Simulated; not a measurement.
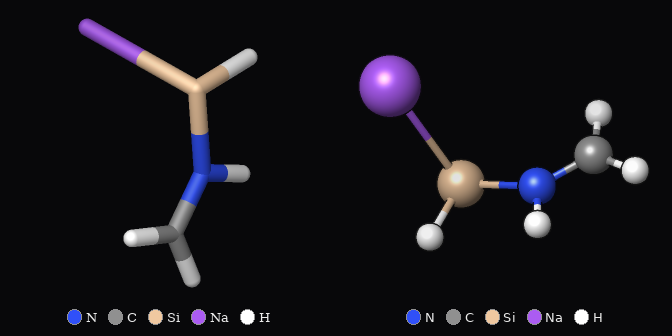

Simulated data, not a measurement (program: the program).

Two views of one molecule.

### Count the atoms of each element.

CH4NNaSi, 8 atoms: 1 carbon, 4 hydrogen, 1 nitrogen, 1 sodium and 1 silicon.

### Give the symmetry (Schoenflies symbol).

C1.

### How many bonds of each kind are drawn?

2 C–H, 1 C–N, 1 Si–H, 1 N–H, 1 Na–Si, 1 N–Si. Sticks follow a distance rule.

### How many atoms are distinct by symmetry?

8: 1 N, 1 C, 1 Si, 1 Na, 1 H, 1 H, 1 H, 1 H.

Time and hardware: the PBE0-D4/def2-TZVP run behind this (8 atoms in its input) took 40 s of wall time on 2 threads of Arm Neoverse V2. The host was shared, so the time is rough. The program was a development build.
